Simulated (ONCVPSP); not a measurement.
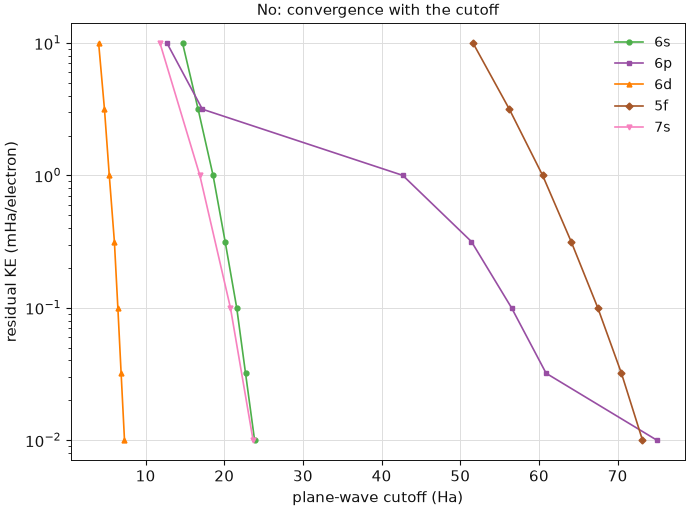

Residual kinetic energy of the pseudo-waves (the first of each channel, and further valence shells) beyond the plane-wave cutoff, as the generator prints it.

- Hardest wave at 1 mHa per electron: 5f, with rc = 1.50 bohr and qcut = 12.9 1/bohr. The optimisation minimises, but can't always remove, the kinetic energy above qcut²/2 = 83.2 Ha, and a larger rc would as a rule soften the wave at some cost in transferability.
- Cutoffs for the occupied states: 60 Ha for 1 mHa and 67 Ha for 0.1 mHa per electron. The first is set by 5f.
- Cutoffs for 1 mHa per electron: 5f: 60 Ha; 6p: 43 Ha; 6s: 19 Ha; 7s: 17 Ha; 6d: 5.4 Ha. The potential isn't sound: its ghost test gives GHOST(-) flagged for s at -42.0 eV; GHOST(+) flagged for p at 226.3 eV, d at 77.9 eV (flags above 300 eV left out).

## No: pseudopotential generation

System: nobelium (No, Z = 102), core [Xe] 4f14 5d10, reference valence 5f13 6s2 6p6 6d1 7s2, valence charge 24.
Method: ONCV potential, LDA (Perdew-Wang 92), scalar-relativistic, made with ONCVPSP 4.0.1.

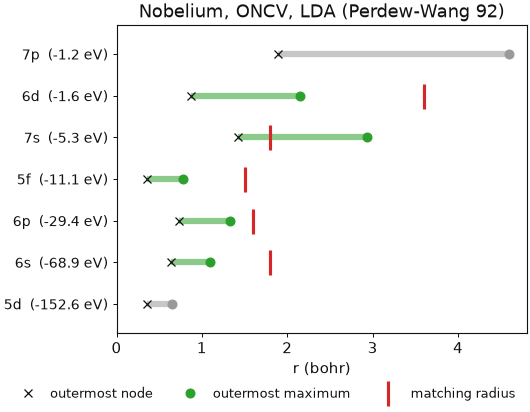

Outer shells of the all-electron reference atom: each bar runs from the outermost node (or the nucleus) to the outermost maximum of u(r); the tick is the radius chosen for the pseudo-wave. Shells without a tick have no pseudo-wave of their own. Levels, nodes and maxima are from ld1.x, scalar-relativistic.

- Radii against the shells: 6s: 1.80 bohr, outside the maximum; 6p: 1.60 bohr, outside the maximum; 5f: 1.50 bohr, outside the maximum; 7s: 1.80 bohr, between node and maximum; 6d: 3.60 bohr, outside the maximum.

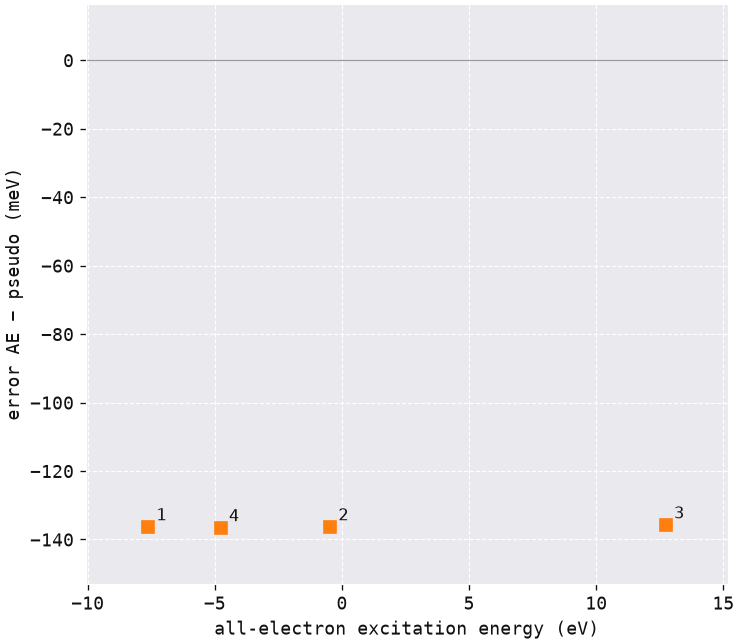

Errors, all-electron minus pseudo, of the energies of valence configurations relative to the unpolarised reference 5f13 6s2 6p6 6d1 7s2. Points: 1 = 5f14 6s2 6p6 6d0 7s2; 2 = 5f14 6s2 6p6 6d0 7s1; 3 = 5f14 6s2 6p6 6d0 7s0; 4 = 5f14 6s2 6p6 6d0 7s1.5.

- Worst configuration: 5f14 6s2 6p6 6d0 7s1.5 (charge +0.5): the error is -137 meV on an all-electron energy of -4.78 eV relative to the reference, or 2.9 %.
- Errors in meV: 5f14 6s2 6p6 6d0 7s2: -136; 5f14 6s2 6p6 6d0 7s1: -136; 5f14 6s2 6p6 6d0 7s0: -136; 5f14 6s2 6p6 6d0 7s1.5: -137.

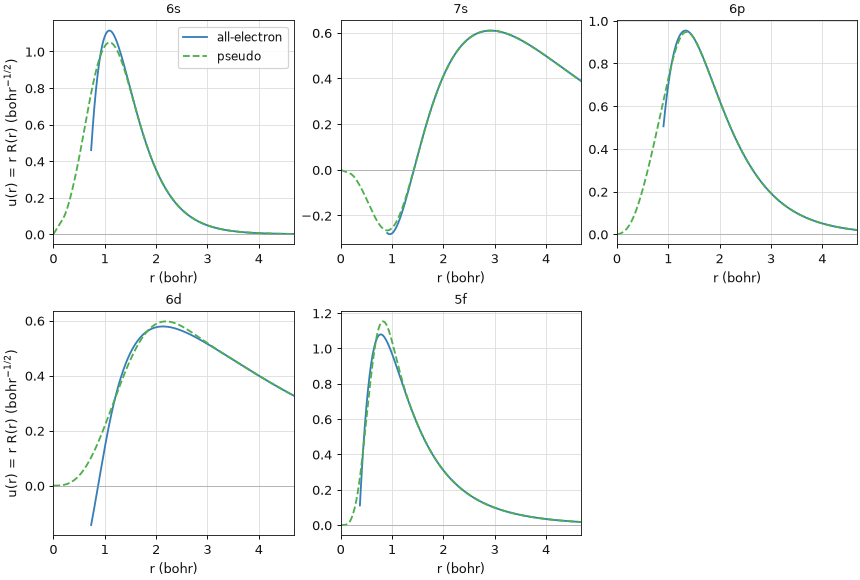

Pseudo-waves (dashed) against the all-electron radial functions (solid). The innermost oscillations of some all-electron curves aren't drawn. Reference configuration 5f13 6s2 6p6 6d1 7s2.

- Matching radii: 6s at 1.80 bohr; 7s at 1.80 bohr; 6p at 1.60 bohr; 6d at 3.60 bohr; 5f at 1.50 bohr. The curves merge smoothly, so the plot gives these only roughly.
- Nodes of the pseudo-waves: 6s has no node; 7s has a node at about 1.4 bohr; 6p has no node; 6d has no node; 5f has no node. A node in 7s is expected, since a lower shell of the same l is also in the valence and the two must stay orthogonal.
- Cutoffs needed: 60 Ha (loose) and 67 Ha (tight), as the cutoffs at which the residual kinetic energy of the hardest occupied pseudo-wave falls to 1 and 0.1 mHa per electron.

These pictures come from the run below.

## Input file
```
# ATOM AND REFERENCE CONFIGURATION
# atsym  z   nc   nv     iexc    psfile
  No 102.00   13    5  -001012      upf
#
#   n    l    f
    1    0    2.00
    2    0    2.00
    2    1    6.00
    3    0    2.00
    3    1    6.00
    3    2   10.00
    4    0    2.00
    4    1    6.00
    4    2   10.00
    4    3   14.00
    5    0    2.00
    5    1    6.00
    5    2   10.00
    5    3   13.00
    6    0    2.00
    6    1    6.00
    6    2    1.00
    7    0    2.00
#
# PSEUDOPOTENTIAL AND OPTIMIZATION
# lmax
    3
#
#   l,   rc,      ep,       ncon, nbas, qcut
    0    1.80    0.00    4    7    7.20
    1    1.60    0.00    4    7    5.40
    2    3.60    0.00    4    8    4.00
    3    1.50    0.00    3    8   12.90
#
# LOCAL POTENTIAL
# lloc, lpopt,  rc(5),   dvloc0
    4    5    1.25    0.00
#
# VANDERBILT-KLEINMAN-BYLANDER PROJECTORs
# l, nproj, debl
    0    2    1.50
    1    3    1.80
    2    1    1.40
    3    1    2.80
#
# MODEL CORE CHARGE
# icmod, fcfact, rcfact
    3    5.75    1.75
#
# LOG DERIVATIVE ANALYSIS
# epsh1, epsh2, depsh
   -4.00    5.00    0.02
#
# OUTPUT GRID
# rlmax, drl
    6.00    0.01
#
# TEST CONFIGURATIONS
# ncnf
    4
# nvcnf
#   n    l    f
    5
    5    3   14.00
    6    0    2.00
    6    1    6.00
    6    2    0.00
    7    0    2.00
#
    5
    5    3   14.00
    6    0    2.00
    6    1    6.00
    6    2    0.00
    7    0    1.00
#
    5
    5    3   14.00
    6    0    2.00
    6    1    6.00
    6    2    0.00
    7    0    0.00
#
    5
    5    3   14.00
    6    0    2.00
    6    1    6.00
    6    2    0.00
    7    0    1.50
#
```

Command:
```bash
oncvpsp.x < No.dat > No.out
```

## The program's output (extracts)
```
ONCVPSP  (Optimized Norm-Conservinng Vanderbilt PSeudopotential)
scalar-relativistic version 4.0.1

#   n    l    f        energy (Ha)
    1    0    2.00    -5.5260542E+03
    2    0    2.00    -1.0767838E+03
    2    1    6.00    -8.5459835E+02
    3    0    2.00    -2.8050088E+02
    3    1    6.00    -2.2033742E+02
    3    2   10.00    -1.7689529E+02
    4    0    2.00    -7.5601393E+01
    4    1    6.00    -5.6073878E+01
    4    2   10.00    -3.9530037E+01
    4    3   14.00    -2.3002757E+01
    5    0    2.00    -1.7660565E+01
    5    1    6.00    -1.1341888E+01
    5    2   10.00    -5.6090963E+00
    5    3   13.00    -4.0918098E-01
    6    0    2.00    -2.5337939E+00
    6    1    6.00    -1.0817945E+00
    6    2    1.00    -5.7850751E-02
    7    0    2.00    -1.9333132E-01

Reference configufation results
  iterations    32
  all-electron total energy (Ha)   -3.65745895D+04

Begin loop to  construct optimized pseudo wave functions
and semi-local pseudopoentials for all angular momenta

Calculating optimized projector #   1

 for l=   0

    Fraction of norm inside rc  0.933894
    Optimizing pswf for qcut=   7.19 a_B^-1,  ecut=  25.88 Ha
    Residual kinetic energy error=  1.67D-06 Ha

    Energy error per electron        Cutoff
         Ha          eV             Ha
         0.01000     0.27211       14.69
         0.00100     0.02721       18.57
         0.00010     0.00272       21.58
         0.00001     0.00027       23.85

Calculating optimized projector #   2

 for l=   0

    Fraction of norm inside rc  0.051327
    Optimizing pswf for qcut=   7.19 a_B^-1,  ecut=  25.88 Ha
    Residual kinetic energy error=  1.62D-06 Ha

    Energy error per electron        Cutoff
         Ha          eV             Ha
         0.01000     0.27211       11.82
         0.00100     0.02721       16.89
         0.00010     0.00272       20.78
         0.00001     0.00027       23.66

   Wellstate for l =  1  n =  7
     eigenvalue =   0.7182
     asymptotic potential =   1.2182
     half-point radius =  2.9738

   Wellstate for l =  1  n =  8
     eigenvalue =   2.5182
     asymptotic potential =   3.0182
     half-point radius =  3.2274

Calculating optimized projector #   1

 for l=   1

    Fraction of norm inside rc  0.604463
    Optimizing pswf for qcut=   5.40 a_B^-1,  ecut=  14.57 Ha
    Residual kinetic energy error=  5.13D-03 Ha

    Energy error per electron        Cutoff
         Ha          eV             Ha
         0.01000     0.27211       12.71
         0.00100     0.02721       42.69
         0.00010     0.00272       56.51
         0.00001     0.00027       74.98

Calculating optimized projector #   2

 for l=   1

    Fraction of norm inside rc  0.129751
    Optimizing pswf for qcut=   5.40 a_B^-1,  ecut=  14.57 Ha
    Residual kinetic energy error=  3.66D-03 Ha

    Energy error per electron        Cutoff
         Ha          eV             Ha
         0.01000     0.27211       11.83
         0.00100     0.02721       19.51
         0.00010     0.00272       47.86
         0.00001     0.00027       74.01

Calculating optimized projector #   3

 for l=   1

    Fraction of norm inside rc  0.075325
    Optimizing pswf for qcut=   5.40 a_B^-1,  ecut=  14.57 Ha
    Residual kinetic energy error=  6.64D-03 Ha

    Energy error per electron        Cutoff
         Ha          eV             Ha
         0.01000     0.27211       13.43
         0.00100     0.02721       26.86
         0.00010     0.00272       56.94
         0.00001     0.00027       92.14

Calculating optimized projector #   1

 for l=   2

    Fraction of norm inside rc  0.678405
    Optimizing pswf for qcut=   4.00 a_B^-1,  ecut=   8.00 Ha
    Residual kinetic energy error=  1.70D-06 Ha

    Energy error per electron        Cutoff
         Ha          eV             Ha
         0.01000     0.27211        4.03
         0.00100     0.02721        5.38
         0.00010     0.00272        6.47
         0.00001     0.00027        7.31

Calculating optimized projector #   1

 for l=   3

    Fraction of norm inside rc  0.866433
    Optimizing pswf for qcut=  12.89 a_B^-1,  ecut=  83.12 Ha
    Residual kinetic energy error=  6.60D-08 Ha

    Energy error per electron        Cutoff
         Ha          eV             Ha
         0.01000     0.27211       51.61
         0.00100     0.02721       60.46
         0.00010     0.00272       67.47
         0.00001     0.00027       73.16

Construct Vanderbilt / Kleinmman-Bylander projectors

B matrix Hermiticity error, ll=   0
   1   2    3.2092E-04

  Orthonormal projector coefficients  1.3913E+01  1.7011E+00

B matrix Hermiticity error, ll=   1
   1   2    3.1384E-04
   1   3   -5.5988E-04
   2   3    1.7225E-04

  Orthonormal projector coefficients  2.6436E+01  1.0353E+01  2.2012E+00

Model core correction analysis
  based on d2Exc/dn_idn_j

d2excae - all-electron derivatives

   -1.556660D-02   -1.398810D-02   -9.980217D-03   -2.765459D-03
   -1.606168D-03
   -1.398802D-02   -1.961812D-02   -1.572785D-02   -3.774786D-03
   -1.504852D-03
   -9.980116D-03   -1.572780D-02   -1.806773D-02   -7.931192D-03
   -4.075168D-03
   -2.765391D-03   -3.774776D-03   -7.931089D-03   -1.557207D-02
   -1.721549D-02
   -1.606053D-03   -1.504824D-03   -4.074814D-03   -1.721267D-02
   -2.208245D-02

d2excps - pseudofunction derivatives with no core correction

   -2.748026D-02   -2.189445D-02   -1.355156D-02   -2.939751D-03
   -2.205418D-03
   -2.189450D-02   -2.247832D-02   -1.737995D-02   -3.882585D-03
   -1.738202D-03
   -1.355152D-02   -1.737991D-02   -1.918780D-02   -8.059448D-03
   -4.178724D-03
   -2.939684D-03   -3.882575D-03   -8.059322D-03   -1.610386D-02
   -1.749591D-02
   -2.205322D-03   -1.738179D-03   -4.178374D-03   -1.749315D-02
   -2.207374D-02

rms 2nd derivative error    3.514356E-03

rmatch, rhocmatch    0.8270   30.9869

Teter function model core charge with specified parameters

d2excps - pseudofunction derivatives with core correction

   -1.287252D-02   -1.100258D-02   -7.827251D-03   -2.245647D-03
   -1.490604D-03
   -1.100257D-02   -1.210337D-02   -1.058245D-02   -2.879052D-03
   -1.196932D-03
   -7.827208D-03   -1.058240D-02   -1.348439D-02   -6.957185D-03
   -3.867911D-03
   -2.245572D-03   -2.879014D-03   -6.957007D-03   -1.579378D-02
   -1.741851D-02
   -1.490489D-03   -1.196899D-03   -3.867555D-03   -1.741575D-02
   -2.200819D-02

rms 2nd derivative error    2.602041E-03

Pseudoatom total energy -204.111698

Diagnostic tests using Vanderbilt-Kleinman-Bylander pseudopotentials
  1 or more projectors used as specified by nproj input data

   l    rcore       rmatch      e in        delta e   norm test  slope test

   0   1.8106834   1.8656597  -2.5337939  -0.0000072   1.0001971   1.0001884
   0   1.8106834   1.8656597  -0.1933313   0.0000045   1.0000490   1.0000350

   1   1.6065080   1.6552851  -1.0817945  -0.0000095   1.0001433   1.0001663
   1   1.6065080   1.6552851   0.7182056   0.0000021   1.0004009   1.0004009
   1   1.6065080   1.6552851   2.5182056   0.0000342   1.0005516   1.0005516

   2   3.6025523   3.7119336  -0.0578508  -0.0000001   0.9999999   1.0000006

   3   1.5041984   1.5498691  -0.4091810  -0.0000068   0.9999960   1.0000016

 Testing for bound ghosts
   n   l    E NL Schr. Eq   E Basis Diag.   E Cutoff

   1   0       -2.533801       -2.533800     58.07
       0                       -1.542610     58.07  WARNING - GHOST(-)
   2   0       -0.193327       -0.143090     58.07

   2   1       -1.081804       -1.081421    117.10

   3   2       -0.057851       -0.057268     19.88

   4   3       -0.409188       -0.408745    131.26

 Testing for highly-localized positive-energy ghosts
       l    <radius>/rc     E Basis Diag.   E Cutoff

       1        0.675662        8.316538    117.10  WARNING - GHOST(+)

       1        0.918848       97.115829    117.10  WARNING - GHOST(+)

       2        0.909706        2.863381     19.88  WARNING - GHOST(+)

Test configuration 0

   n   l     f        eae           eps        diff
   1   0  2.0000-5526.05418791
   2   0  2.0000-1076.78377656
   2   1  6.0000 -854.59835245
   3   0  2.0000 -280.50088289
   3   1  6.0000 -220.33741599
   3   2 10.0000 -176.89529206
   4   0  2.0000  -75.60139263
   4   1  6.0000  -56.07387781
   4   2 10.0000  -39.53003653
   4   3 14.0000  -23.00275665
   5   0  2.0000  -17.66056539
   5   1  6.0000  -11.34188815
   5   2 10.0000   -5.60909625
   5   3 13.0000   -0.40918098   -0.40918775   -6.76D-06
   6   0  2.0000   -2.53379393   -2.53380114   -7.21D-06
   6   1  6.0000   -1.08179446   -1.08180394   -9.48D-06
   6   2  1.0000   -0.05785075   -0.05785085   -9.82D-08
   7   0  2.0000   -0.19333132   -0.19332687    4.46D-06

    Total energies and differences
      AE_ref= -3.65745895D+04  AE_tst= -3.65745895D+04  dif=  0.00D+00
      PS_ref= -2.04111698D+02  PS_tst= -2.04111698D+02  dif=  3.27D-12
      PSP excitation error= -3.27D-12

Test configuration 1

   n   l     f        eae           eps        diff
   1   0  2.0000-5525.83381941
   2   0  2.0000-1076.55466094
   2   1  6.0000 -854.36950566
   3   0  2.0000 -280.26077495
   3   1  6.0000 -220.09718257
   3   2 10.0000 -176.65552600
   4   0  2.0000  -75.36247391
   4   1  6.0000  -55.83535253
   4   2 10.0000  -39.29153601
   4   3 14.0000  -22.76304460
   5   0  2.0000  -17.42449048
   5   1  6.0000  -11.10955767
   5   2 10.0000   -5.38424631
   5   3 14.0000   -0.21854534   -0.21518987    3.36D-03
   6   0  2.0000   -2.36382272   -2.35773087    6.09D-03
   6   1  6.0000   -0.95038470   -0.94872984    1.65D-03
   7   0  2.0000   -0.15969232   -0.15958300    1.09D-04

    Total energies and differences
      AE_ref= -3.65745895D+04  AE_tst= -3.65748700D+04  dif= -2.81D-01
      PS_ref= -2.04111698D+02  PS_tst= -2.04387245D+02  dif= -2.76D-01
      PSP excitation error= -5.01D-03

Test configuration 2

   n   l     f        eae           eps        diff
   1   0  2.0000-5526.09544946
   2   0  2.0000-1076.81538571
   2   1  6.0000 -854.63022742
   3   0  2.0000 -280.52070838
   3   1  6.0000 -220.35710550
   3   2 10.0000 -176.91546896
   4   0  2.0000  -75.62254103
   4   1  6.0000  -56.09544664
   4   2 10.0000  -39.55162644
   4   3 14.0000  -23.02304513
   5   0  2.0000  -17.68469844
   5   1  6.0000  -11.36996927
   5   2 10.0000   -5.64501572
   5   3 14.0000   -0.47980309   -0.47614718    3.66D-03
   6   0  2.0000   -2.62662482   -2.61996683    6.66D-03
   6   1  6.0000   -1.21213447   -1.21005027    2.08D-03
   7   0  1.0000   -0.37174964   -0.37145170    2.98D-04

    Total energies and differences
      AE_ref= -3.65745895D+04  AE_tst= -3.65746068D+04  dif= -1.73D-02
      PS_ref= -2.04111698D+02  PS_tst= -2.04124030D+02  dif= -1.23D-02
      PSP excitation error= -5.01D-03

Test configuration 3

   n   l     f        eae           eps        diff
   1   0  2.0000-5526.39616157
   2   0  2.0000-1077.11456635
   2   1  6.0000 -854.92939905
   3   0  2.0000 -280.81857478
   3   1  6.0000 -220.65495287
   3   2 10.0000 -177.21334971
   4   0  2.0000  -75.92060708
   4   1  6.0000  -56.39355182
   4   2 10.0000  -39.84972308
   4   3 14.0000  -23.32099571
   5   0  2.0000  -17.98293057
   5   1  6.0000  -11.66850456
   5   2 10.0000   -5.94407943
   5   3 14.0000   -0.77926882   -0.77535694    3.91D-03
   6   0  2.0000   -2.92843957   -2.92108467    7.35D-03
   6   1  6.0000   -1.51131072   -1.50870831    2.60D-03

    Total energies and differences
      AE_ref= -3.65745895D+04  AE_tst= -3.65741216D+04  dif=  4.68D-01
      PS_ref= -2.04111698D+02  PS_tst= -2.03638859D+02  dif=  4.73D-01
      PSP excitation error= -4.99D-03

Test configuration 4

   n   l     f        eae           eps        diff
   1   0  2.0000-5525.95889036
   2   0  2.0000-1076.67935254
   2   1  6.0000 -854.49419644
   3   0  2.0000 -280.38513200
   3   1  6.0000 -220.22153537
   3   2 10.0000 -176.77988728
   4   0  2.0000  -75.48689058
   4   1  6.0000  -55.95978135
   4   2 10.0000  -39.41596359
   4   3 14.0000  -22.88743372
   5   0  2.0000  -17.54897551
   5   1  6.0000  -11.23413336
   5   2 10.0000   -5.50898184
   5   3 14.0000   -0.34353381   -0.34002814    3.51D-03
   6   0  2.0000   -2.48949386   -2.48313838    6.36D-03
   6   1  6.0000   -1.07569706   -1.07384224    1.85D-03
   7   0  1.5000   -0.26226601   -0.26206522    2.01D-04

    Total energies and differences
      AE_ref= -3.65745895D+04  AE_tst= -3.65747649D+04  dif= -1.75D-01
      PS_ref= -2.04111698D+02  PS_tst= -2.04282169D+02  dif= -1.70D-01
      PSP excitation error= -5.02D-03
```

## Key numbers

- outcome: generated, with a ghost state
- cutoffs needed: 60 Ha and 67 Ha (the cutoffs at which the residual kinetic energy of the hardest occupied pseudo-wave falls to 1 and 0.1 mHa per electron)
- ghost test: GHOST(-) flagged for s at -42.0 eV; GHOST(+) flagged for p at 226.3 eV, d at 77.9 eV (flags above 300 eV left out)
- largest excitation error: -137 meV (all-electron minus pseudo) for 5f14 6s2 6p6 6d0 7s1.5, out of 4 test configurations
- rms error of d²Exc/dni dnj: 3.51 mHa without and 2.60 mHa with the model core
- range over which the phases arctan(r R′/R) at the test radius agree within 0.05 rad (a looser test near the poles than one of phase shifts): p: over the whole range computed; d: up to about 0.5 Ha; f: up to about 2.1 Ha; s: not judged, the stored energies step over a narrow level
- hardware: 1 CPU thread, shared host
- wall time: 7 s

## Notes

The potential has a bound ghost state, so it can't be used as it stands. The scattering phases part by more than π/2 and stay apart in d from about 3.6 Ha: a level there is either far displaced or one that only the pseudo-atom has.
